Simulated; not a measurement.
**C4H9NS: molecular dynamics**

Aim: follow the molecule's vibrations and see whether its bonds hold. The start is relaxed first. Runs: 40 steps of 2.5 fs under a Nosé-Hoover thermostat at 200 K; 150 steps of 0.5 fs under a Nosé-Hoover thermostat at 400 K. SMILES of the start: CNC=C(C)S.

Method: RKS LDA/6-31G.

### 1 The structure to begin with

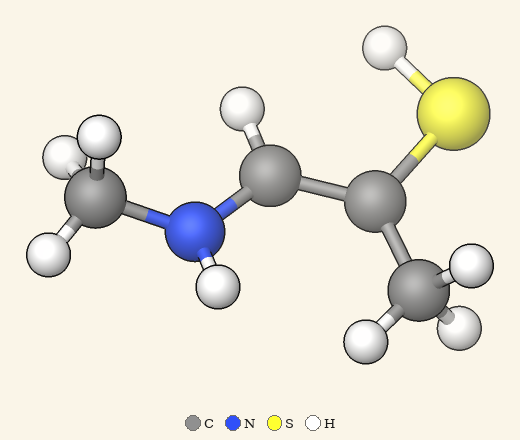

Start, viewed from a chosen angle; carbon grey, nitrogen blue, sulfur yellow, hydrogen white.

Coordinates:

```xyz
15

C    -1.6580   -1.7352    0.6185
N    -0.4799   -1.0332    0.2237
C    -0.4449    0.2463   -0.3042
C     0.7289    1.0618   -0.4377
C     2.0610    0.6720   -0.0637
S     0.4520    2.6646   -1.1226
H    -2.1035   -1.2206    1.5046
H    -1.4692   -2.7259    0.8218
H    -2.4391   -1.6294   -0.1597
H     0.3519   -1.3355    0.7550
H    -1.4057    0.5865   -0.5906
H     2.1627   -0.3387    0.3396
H     2.6822    0.7913   -0.9230
H     2.3998    1.3540    0.7627
H    -0.8601    2.5912   -1.3950
```

### 2 Relaxing the start

Contents of input.yaml:

```yaml
crystal:
  periodic: [false, false, false]
  atoms:
    - { symbol: C, position_ang: [-1.658, -1.7352, 0.6185] }
    - { symbol: "N", position_ang: [-0.4799, -1.0332, 0.2237] }
    - { symbol: C, position_ang: [-0.4449, 0.2463, -0.3042] }
    - { symbol: C, position_ang: [0.7289, 1.0618, -0.4377] }
    - { symbol: C, position_ang: [2.061, 0.672, -0.0637] }
    - { symbol: S, position_ang: [0.452, 2.6646, -1.1226] }
    - { symbol: H, position_ang: [-2.1035, -1.2206, 1.5046] }
    - { symbol: H, position_ang: [-1.4692, -2.7259, 0.8218] }
    - { symbol: H, position_ang: [-2.4391, -1.6294, -0.1597] }
    - { symbol: H, position_ang: [0.3519, -1.3355, 0.755] }
    - { symbol: H, position_ang: [-1.4057, 0.5865, -0.5906] }
    - { symbol: H, position_ang: [2.1627, -0.3387, 0.3396] }
    - { symbol: H, position_ang: [2.6822, 0.7913, -0.923] }
    - { symbol: H, position_ang: [2.3998, 1.354, 0.7627] }
    - { symbol: H, position_ang: [-0.8601, 2.5912, -1.395] }
basis:
  gaussian: { orbitals: "6-31G" }
hamiltonian:
  xc: lda
relax:
  f_tol: 0.02
  max_steps: 40
scf:
  lower_state_search: "off"
```

On the command line:

```console
$ dft run input.yaml --threads 1 --pin off --max-ram 2048MiB --backend cpu --events-out ev --progress --plain --runs-dir out
```

The log of the run (excerpt; [...] marks lines left out):

```text
Warning: RAYON_NUM_THREADS=1 ignored (pool sized by the plan → 1); use --threads N
[...]
Functional definition: SPW92
[...]
1155 factors; integrals over basis functions are off by at most 1.8e-4 eV
[...]
mean field -16525.74537206 eV, -607.3099408707 hartree, gradient 4.7e-6 eV, S^2 0.000000; 0 other end points of the search recorded, 0 dependent functions left out
[...]
reference -16525.74540024 eV, -607.3099419063 hartree; 28, 28 occupied and 48, 48 virtual orbitals, 1155 factors
relax step   1: F+E_penalty+E_count = -16525.74537206 eV  Δ(F+E_penalty+E_count) = +0.000e0 eV  max|allowed force component| = 5.517e0 eV/Å  Δτ_max = 0.0000 Å  (18 SCF iters, accepted)
[...]
relax step   4: F+E_penalty+E_count = -16526.43047478 eV  Δ(F+E_penalty+E_count) = -4.692e-3 eV  max|allowed force component| = 1.052e-1 eV/Å  Δτ_max = 0.0314 Å  (20 SCF iters, accepted)
[...]
relax step   7: F+E_penalty+E_count = -16526.43517465 eV  Δ(F+E_penalty+E_count) = +2.470e-3 eV  max|allowed force component| = 5.611e-1 eV/Å  Δτ_max = 0.1953 Å  (17 SCF iters, rejected (line search))
[...]
relax step  10: F+E_penalty+E_count = -16526.45140071 eV  Δ(F+E_penalty+E_count) = -8.373e-4 eV  max|allowed force component| = 2.443e-1 eV/Å  Δτ_max = 0.1464 Å  (19 SCF iters, accepted)
[...]
relax step  13: F+E_penalty+E_count = -16526.45811864 eV  Δ(F+E_penalty+E_count) = -8.143e-4 eV  max|allowed force component| = 5.169e-2 eV/Å  Δτ_max = 0.0234 Å  (20 SCF iters, accepted)
[...]
Total energy: -16526.45842670 eV, -607.3361451454 hartree
Atom 0 at    -1.611638    -1.694181     0.659645 Å, force    -0.002322    -0.004679     0.001052 eV/Å
Atom 1 at    -0.439554    -1.067318     0.110274 Å, force     0.006019     0.009101     0.002910 eV/Å
Atom 2 at    -0.458541     0.238790    -0.334000 Å, force    -0.001840     0.002684    -0.004162 eV/Å
Atom 3 at     0.613506     1.056562    -0.412548 Å, force    -0.014544     0.013225     0.005757 eV/Å
Atom 4 at     1.976814     0.709267     0.061891 Å, force     0.010145    -0.007882    -0.006191 eV/Å
Atom 5 at     0.523322     2.716584    -1.188145 Å, force     0.005229    -0.004580     0.007378 eV/Å
Atom 6 at    -1.832938    -1.406415     1.712825 Å, force    -0.000468    -0.002218     0.000086 eV/Å
Atom 7 at    -1.513916    -2.793716     0.618960 Å, force    -0.002817     0.002438    -0.000524 eV/Å
Atom 8 at    -2.497779    -1.420380     0.052208 Å, force     0.002362     0.000011     0.001770 eV/Å
Atom 9 at     0.465720    -1.507392     0.270394 Å, force     0.002678    -0.001536     0.000654 eV/Å
Atom 10 at    -1.454794     0.581633    -0.656835 Å, force     0.002542    -0.004375    -0.004132 eV/Å
Atom 11 at     1.928870    -0.081795     0.838438 Å, force    -0.004686    -0.003819     0.003013 eV/Å
Atom 12 at     2.643242     0.349655    -0.749681 Å, force     0.001487    -0.002354    -0.003368 eV/Å
Atom 13 at     2.475190     1.584395     0.523990 Å, force    -0.003009     0.005511    -0.001744 eV/Å
Atom 14 at    -0.839404     2.683510    -1.478017 Å, force    -0.000775    -0.001527    -0.002499 eV/Å
Dipole moment:    -0.242776    -0.577943     0.235695 e Å
Checks for a lower state left out: stability, starts, cluster_reference, orbital_swaps, neighbouring_geometries, increment
```

Run time: 39 s. Hardware: 1 thread of Arm Neoverse V2, shared host; peak memory 0.14 GiB.

The steps of the relaxation:

```
step  energy from step 1 (eV)  largest force component (eV/Å)
   1                   0.0000                          5.5167
   2                  -0.6063                          1.7206
   3                  -0.6804                          0.2466
   4                  -0.6851                          0.1052
   5                  -0.6872                          0.0566
   6                  -0.6923                          0.0715
  7x                  -0.6898                          0.5611
   8                  -0.6964                          0.1344
   9                  -0.7052                          0.0277
  10                  -0.7060                          0.2443
  11                  -0.7119                          0.0936
 12x                  -0.7095                          0.1287
  13                  -0.7127                          0.0517
  14                  -0.7130                          0.0145
```

Step 1 is the start. 2 steps were tried and not accepted (7, 12; marked x where the table lists them).

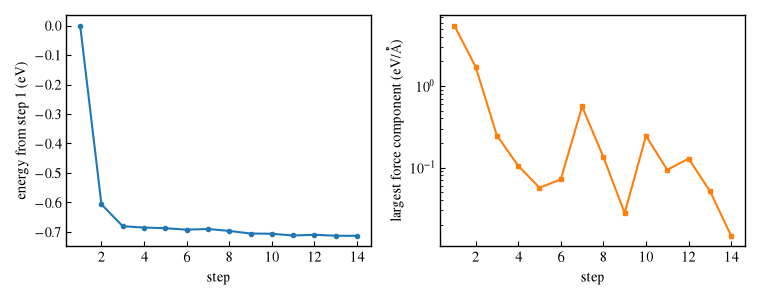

Energy and largest force along the relaxation.

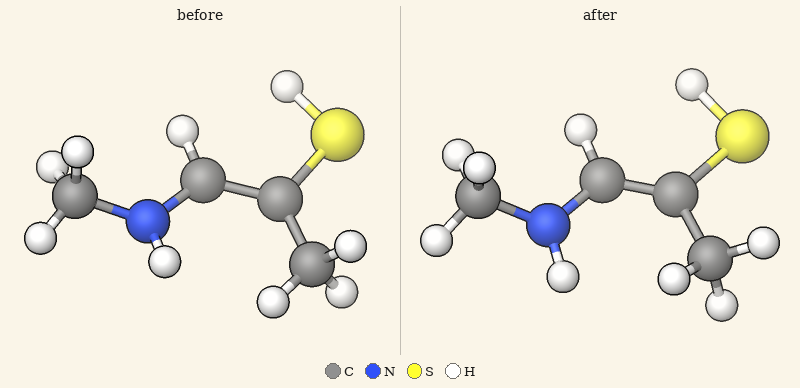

The structure before (left) and after (right), drawn at the same scale.

After: Bond lengths: C1–N2 1.438 Å, N2–C3 1.380 Å, C3–C4 1.351 Å, C4–C5 1.485 Å, C4–S6 1.834 Å, C1–H7 1.114 Å, C1–H8 1.105 Å, C1–H9 1.109 Å, N2–H10 1.019 Å, C3–H11 1.102 Å, C5–H12 1.110 Å, C5–H13 1.110 Å, C5–H14 1.108 Å, S6–H15 1.394 Å. Angles (14 of 22 angles, heavy atoms first): C1–N2–C3 121.6°, N2–C3–C4 125.5°, C3–C4–C5 124.7°, C3–C4–S6 122.2°, C5–C4–S6 113.1°, C1–N2–H10 118.4°, C3–N2–H10 118.1°, N2–C1–H7 114.2°, N2–C1–H8 110.3°, N2–C1–H9 109.5°, N2–C3–H11 113.7°, C4–C3–H11 120.8°, C4–C5–H12 110.5°, C4–C5–H13 113.2°.

### 3 Run 1

40 steps of 2.5 fs under a Nosé-Hoover thermostat at 200 K, from the relaxed start.

Contents of input.yaml:

```yaml
crystal:
  periodic: [false, false, false]
  atoms:
    - { symbol: C, position_ang: [-1.611638, -1.694181, 0.659645] }
    - { symbol: "N", position_ang: [-0.439554, -1.067318, 0.110274] }
    - { symbol: C, position_ang: [-0.458541, 0.23879, -0.334] }
    - { symbol: C, position_ang: [0.613506, 1.056562, -0.412548] }
    - { symbol: C, position_ang: [1.976814, 0.709267, 0.061891] }
    - { symbol: S, position_ang: [0.523322, 2.716584, -1.188145] }
    - { symbol: H, position_ang: [-1.832938, -1.406415, 1.712825] }
    - { symbol: H, position_ang: [-1.513916, -2.793716, 0.61896] }
    - { symbol: H, position_ang: [-2.497779, -1.42038, 0.052208] }
    - { symbol: H, position_ang: [0.46572, -1.507392, 0.270394] }
    - { symbol: H, position_ang: [-1.454794, 0.581633, -0.656835] }
    - { symbol: H, position_ang: [1.92887, -0.081795, 0.838438] }
    - { symbol: H, position_ang: [2.643242, 0.349655, -0.749681] }
    - { symbol: H, position_ang: [2.47519, 1.584395, 0.52399] }
    - { symbol: H, position_ang: [-0.839404, 2.68351, -1.478017] }
basis:
  gaussian: { orbitals: "6-31G" }
hamiltonian:
  xc: lda
md:
  timestep: 2.5
  n_steps: 40
  ensemble: nvt_nose_hoover
  temperature: 200.0
  initial_velocities: maxwell_boltzmann
  seed: 664461
scf:
  lower_state_search: "off"
```

On the command line:

```console
$ dft run input.yaml --threads 1 --pin off --max-ram 2048MiB --backend cpu --events-out ev --progress --plain --runs-dir out
```

The log of the run (excerpt; [...] marks lines left out):

```text
Warning: RAYON_NUM_THREADS=1 ignored (pool sized by the plan → 1); use --threads N
[...]
[... 1 set-up line as earlier in the session ...]
[...]
1153 factors; integrals over basis functions are off by at most 2.0e-4 eV
[...]
mean field -16526.45840245 eV, -607.3361442542 hartree, gradient 2.3e-6 eV, S^2 0.000000; 0 other end points of the search recorded, 0 dependent functions left out
[...]
reference -16526.45843081 eV, -607.3361452965 hartree; 28, 28 occupied and 48, 48 virtual orbitals, 1153 factors
md step     0: t =     0.00 fs  T =   200.0 K  F+E_penalty+E_count = -16526.45840245 eV  E_kin = 0.336076 eV  conserved = -16526.12232645 eV  (18 SCF iters)
[...]
md step    10: t =    25.00 fs  T =   135.3 K  F+E_penalty+E_count = -16526.08320637 eV  E_kin = 0.227327 eV  conserved = -16525.86122896 eV  (20 SCF iters)
[...]
Atom 6 at    -1.681864    -2.362108     1.397776 Å, force     0.184749    -0.560950     1.240569 eV/Å
Atom 7 at    -1.715554    -2.554782    -0.352095 Å, force     0.185715    -0.045926    -0.007798 eV/Å
Atom 8 at    -2.550098    -1.215981     0.410813 Å, force     0.133414     0.159139     0.103933 eV/Å
Atom 9 at     0.403639    -1.355729     0.584065 Å, force     2.131647    -0.962293     0.541637 eV/Å
Atom 10 at    -1.440892     0.669222    -0.614811 Å, force     0.676167    -0.495257     0.504327 eV/Å
Atom 11 at     1.936062     0.110539     0.998652 Å, force    -0.017630     0.453387    -1.037730 eV/Å
Atom 12 at     2.549209     0.016403    -0.749666 Å, force    -0.541926     0.850577     0.797630 eV/Å
Atom 13 at     2.677791     1.590149     0.269252 Å, force    -1.018128    -1.130608    -0.641047 eV/Å
Atom 14 at    -0.847655     2.606068    -1.592837 Å, force     0.534516     0.056432     0.140595 eV/Å
Dipole moment:    -0.278525    -0.627701     0.171667 e Å
Checks for a lower state left out: stability, starts, cluster_reference, orbital_swaps, neighbouring_geometries, increment
```

Wall time 1.8 min (1 thread of Arm Neoverse V2, shared host); peak memory 0.12 GiB.

### 4 What the atoms did

The trajectory, every 2 steps (energies from step 0):

```
time (fs)  T (K)  potential energy change (meV/atom)  conserved energy change (meV/atom)
      0.0    200                                 0.0                                0.00
      5.0    121                                13.5                                4.66
     10.0    111                                16.3                                6.30
     15.0    144                                13.0                                6.64
     20.0    174                                12.1                                8.94
     25.0    135                                25.0                               17.41
     30.0    152                                22.0                               16.10
     35.0    223                                32.9                               34.82
     40.0    155                                36.9                               30.87
     45.0    247                                36.4                               40.36
     50.0    207                                25.4                               24.65
     55.0    286                                43.7                               51.45
     60.0    348                                31.5                               45.81
     65.0    339                                34.0                               46.89
     70.0    284                                43.4                               49.73
     75.0    225                                22.7                               22.10
     80.0    224                                24.4                               23.39
     85.0    139                                26.2                               15.36
     90.0    158                                23.2                               14.16
     95.0    161                                19.1                               10.14
    100.0    163                                21.5                               12.32
```

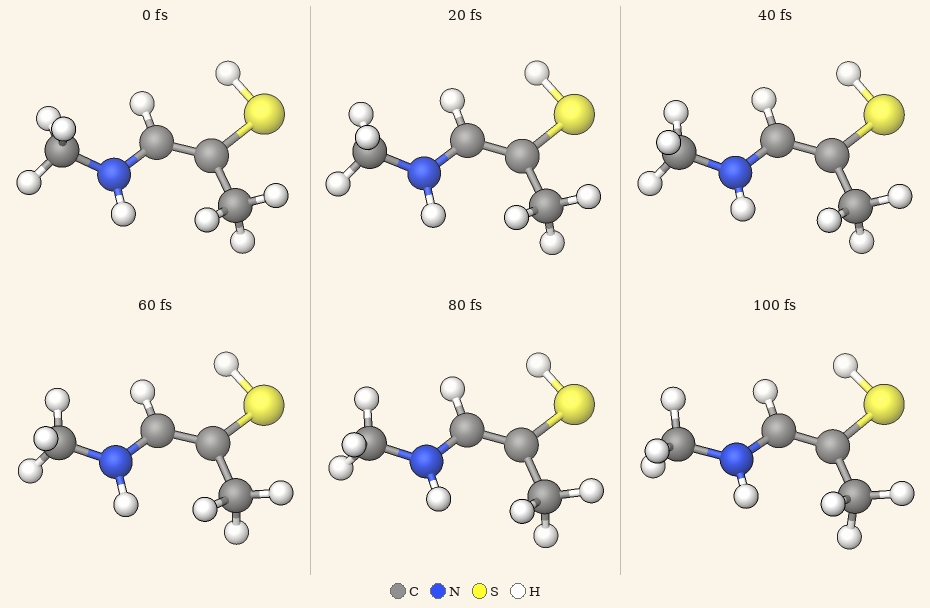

The system at six times, viewed from a chosen angle. Sticks join atoms within a bonding distance in each frame.

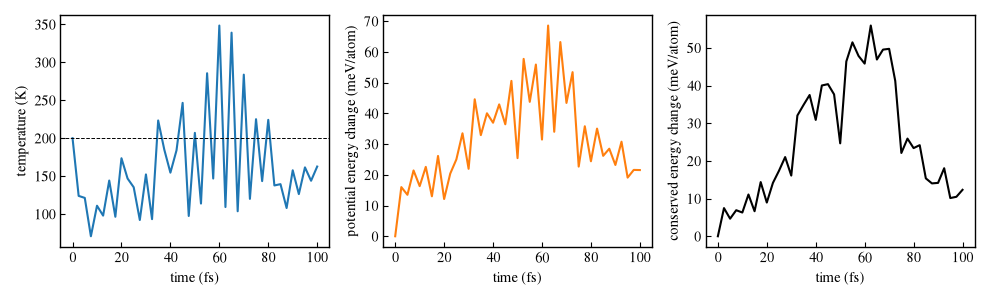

Traces against time; each panel has its own scale. The dashed line is the set temperature.

### 5 Snapshots as a file

Positions (Å) and forces (eV/Å):

```xyz
15
time_fs=15.0 T=144 dE=0.1950
C    -1.630   -1.745    0.626    0.143    0.561    0.461
N    -0.455   -1.055    0.131    1.492   -0.494    0.513
C    -0.448    0.267   -0.290   -0.453   -0.166    0.512
C     0.631    1.074   -0.417   -0.232   -0.326   -0.054
C     1.986    0.717    0.058   -0.100   -0.486    0.307
S     0.524    2.710   -1.206    0.520    0.322    0.078
H    -1.829   -1.598    1.739    0.213   -0.171   -0.623
H    -1.508   -2.830    0.421   -0.347    0.212    0.042
H    -2.528   -1.327    0.112    0.207   -0.350   -0.040
H     0.484   -1.501    0.369   -1.417    0.722   -0.509
H    -1.468    0.677   -0.404    0.101   -0.124   -0.398
H     1.843   -0.084    0.860    0.567    0.772   -0.500
H     2.678    0.340   -0.725   -0.120   -0.220   -0.042
H     2.496    1.620    0.458   -0.080   -0.205    0.348
H    -0.823    2.696   -1.465   -0.495   -0.048   -0.094
15
time_fs=27.5 T=92 dE=0.5027
C    -1.618   -1.749    0.589    0.191   -0.556    0.001
N    -0.461   -1.034    0.171    2.907   -1.366    0.235
C    -0.490    0.286   -0.213    1.431   -0.434   -0.875
C     0.618    1.046   -0.413    0.290    0.406    0.704
C     2.012    0.723    0.046   -1.087   -2.217    1.705
S     0.526    2.717   -1.221    0.337   -0.397    0.239
H    -1.755   -1.752    1.674   -0.280    0.066    0.602
H    -1.634   -2.804    0.268    0.401   -0.187   -0.087
H    -2.509   -1.343    0.118   -0.550    0.592   -0.164
H     0.540   -1.514    0.272   -2.758    1.340   -0.173
H    -1.422    0.568   -0.677   -0.885    0.459    0.039
H     2.038   -0.073    0.956   -0.421    1.259   -1.762
H     2.623    0.282   -0.745    0.395   -0.030   -0.357
H     2.518    1.559    0.503    0.454    0.986    0.024
H    -0.827    2.647   -1.455   -0.426    0.080   -0.130
15
time_fs=42.5 T=184 dE=0.6437
C    -1.627   -1.774    0.560   -0.083    0.409    0.116
N    -0.453   -1.010    0.229    3.056   -1.894    0.065
C    -0.466    0.279   -0.262   -0.551    0.251    0.599
C     0.622    1.078   -0.346   -0.648    0.208   -0.795
C     1.992    0.699    0.043    0.824    4.120   -3.942
S     0.526    2.703   -1.228    0.700   -0.054    0.298
H    -1.808   -1.913    1.665    0.180    0.048   -0.433
H    -1.569   -2.772    0.078   -0.315    0.087    0.097
H    -2.505   -1.197    0.169    0.178   -0.454    0.060
H     0.545   -1.561    0.261   -3.098    1.839   -0.106
H    -1.501    0.678   -0.459    0.724   -0.350   -0.083
H     1.964    0.031    0.780    0.129   -3.211    3.736
H     2.603    0.311   -0.823   -0.290    0.050    0.408
H     2.529    1.655    0.359   -0.257   -0.949    0.048
H    -0.813    2.698   -1.510   -0.548   -0.101   -0.069
15
time_fs=57.5 T=147 dE=0.8382
C    -1.630   -1.775    0.519    0.339   -0.203    0.481
N    -0.440   -1.004    0.269    1.753   -1.003   -0.056
C    -0.457    0.272   -0.233    0.374    0.534    0.159
C     0.595    1.123   -0.357    0.561   -1.214    0.308
C     1.986    0.734    0.000   -0.846   -3.048    2.660
S     0.531    2.691   -1.228   -0.170    0.716   -0.242
H    -1.746   -2.015    1.604   -0.011   -0.058   -0.182
H    -1.644   -2.734   -0.048   -0.050    0.166    0.049
H    -2.519   -1.190    0.245   -0.096    0.116   -0.187
H     0.516   -1.485    0.361   -1.773    0.885   -0.100
H    -1.448    0.628   -0.495   -0.533    0.093   -0.208
H     1.908   -0.194    1.015    0.337    2.646   -2.774
H     2.542    0.237   -0.806    0.071   -0.373   -0.299
H     2.639    1.520    0.366    0.118    0.671    0.435
H    -0.828    2.647   -1.517   -0.073    0.071   -0.043
15
time_fs=72.5 T=120 dE=0.8011
C    -1.609   -1.771    0.500   -0.586   -0.100   -0.219
N    -0.427   -1.000    0.285    0.968   -0.390    0.597
C    -0.481    0.303   -0.179   -0.206   -0.729   -1.034
C     0.611    1.060   -0.369   -0.219    0.999   -0.211
C     1.978    0.682    0.021    0.736    5.108   -6.043
S     0.528    2.708   -1.236   -0.361   -0.430    0.137
H    -1.746   -2.152    1.531    0.044    0.146    0.124
H    -1.734   -2.634   -0.176    0.371   -0.365   -0.169
H    -2.492   -1.153    0.239    0.072    0.181    0.321
H     0.510   -1.410    0.551   -1.327    0.598   -0.409
H    -1.449    0.559   -0.678    0.356    0.046    0.635
H     2.025    0.113    0.781    0.032   -5.011    6.334
H     2.523    0.163   -0.832   -0.143    0.677    0.575
H     2.539    1.611    0.372   -0.157   -0.723   -0.742
H    -0.851    2.662   -1.548    0.421   -0.007    0.104
15
time_fs=85.0 T=139 dE=0.3926
C    -1.623   -1.783    0.469    0.490   -0.540    1.464
N    -0.439   -0.983    0.325   -2.535    0.972   -0.895
C    -0.476    0.268   -0.231    0.785    0.601    0.539
C     0.603    1.073   -0.392    0.643   -0.360   -0.117
C     2.011    0.682    0.025   -2.311   -1.104    0.282
S     0.523    2.713   -1.234   -0.385   -0.142    0.144
H    -1.654   -2.206    1.541   -0.139    0.206   -1.140
H    -1.638   -2.644   -0.251   -0.404    0.362    0.210
H    -2.507   -1.117    0.388    0.009   -0.344   -0.291
H     0.410   -1.313    0.635    2.592   -1.239    0.868
H    -1.481    0.657   -0.311   -0.598    0.223   -0.611
H     1.964    0.017    0.937    0.166    0.504   -0.405
H     2.583    0.176   -0.732    0.339   -0.854   -0.974
H     2.588    1.538    0.223    0.971    1.732    0.838
H    -0.847    2.668   -1.569    0.376   -0.017    0.088
15
time_fs=100.0 T=163 dE=0.3232
C    -1.623   -1.819    0.480   -0.128    1.066   -1.623
N    -0.460   -0.959    0.377   -2.199    1.185   -0.597
C    -0.445    0.299   -0.229   -1.239   -0.343   -0.332
C     0.645    1.066   -0.436   -0.644    0.177    0.032
C     1.980    0.693    0.000    2.398   -0.500    1.159
S     0.520    2.712   -1.220   -0.456    0.090   -0.282
H    -1.682   -2.362    1.398    0.185   -0.561    1.241
H    -1.716   -2.555   -0.352    0.186   -0.046   -0.008
H    -2.550   -1.216    0.411    0.133    0.159    0.104
H     0.404   -1.356    0.584    2.132   -0.962    0.542
H    -1.441    0.669   -0.615    0.676   -0.495    0.504
H     1.936    0.111    0.999   -0.018    0.453   -1.038
H     2.549    0.016   -0.750   -0.542    0.851    0.798
H     2.678    1.590    0.269   -1.018   -1.131   -0.641
H    -0.848    2.606   -1.593    0.534    0.056    0.141
```

On run 1: Against a set 200 K the second half averages 180 K with a spread of 74 K. The conserved energy strays from its start by at most 55.91 meV/atom, 308 % of the mean kinetic energy, which is poor: the step of 2.5 fs is too long for the fastest motion. The bonding pattern survives the run.

### 6 Run 2

150 steps of 0.5 fs under a Nosé-Hoover thermostat at 400 K, from the relaxed start.

Changes to input.yaml since step 3:

```diff
@@ -23,8 +23,8 @@
 md:
-  timestep: 2.5
-  n_steps: 40
+  timestep: 0.5
+  n_steps: 150
   ensemble: nvt_nose_hoover
-  temperature: 200.0
+  temperature: 400.0
   initial_velocities: maxwell_boltzmann
-  seed: 664461
+  seed: 862248
 scf:
```

On the command line:

```console
$ dft run input.yaml --threads 1 --pin off --max-ram 2048MiB --backend cpu --events-out ev --progress --plain --runs-dir out
```

The log of the run (excerpt; [...] marks lines left out):

```text
Warning: RAYON_NUM_THREADS=1 ignored (pool sized by the plan → 1); use --threads N
[...]
[... 1 set-up line as earlier in the session ...]
[...]
1153 factors; integrals over basis functions are off by at most 2.0e-4 eV
[...]
mean field -16526.45840245 eV, -607.3361442542 hartree, gradient 2.3e-6 eV, S^2 0.000000; 0 other end points of the search recorded, 0 dependent functions left out
[...]
reference -16526.45843081 eV, -607.3361452965 hartree; 28, 28 occupied and 48, 48 virtual orbitals, 1153 factors
md step     0: t =     0.00 fs  T =   400.0 K  F+E_penalty+E_count = -16526.45840245 eV  E_kin = 0.672152 eV  conserved = -16525.78625045 eV  (18 SCF iters)
[...]
md step    18: t =     9.00 fs  T =   197.7 K  F+E_penalty+E_count = -16526.11589997 eV  E_kin = 0.332252 eV  conserved = -16525.78436849 eV  (20 SCF iters)
[...]
md step    36: t =    18.00 fs  T =   137.3 K  F+E_penalty+E_count = -16526.01150550 eV  E_kin = 0.230739 eV  conserved = -16525.78439234 eV  (20 SCF iters)
[...]
md step    54: t =    27.00 fs  T =   190.9 K  F+E_penalty+E_count = -16526.09698684 eV  E_kin = 0.320814 eV  conserved = -16525.78536450 eV  (21 SCF iters)
[...]
md step    72: t =    36.00 fs  T =   240.9 K  F+E_penalty+E_count = -16526.16839911 eV  E_kin = 0.404796 eV  conserved = -16525.78395918 eV  (21 SCF iters)
md step    73: t =    36.50 fs  T =   245.5 K  F+E_penalty+E_count = -16526.17575725 eV  E_kin = 0.412511 eV  conserved = -16525.78432465 eV  (21 SCF iters)
```

(Continued in part 2 of 2.)
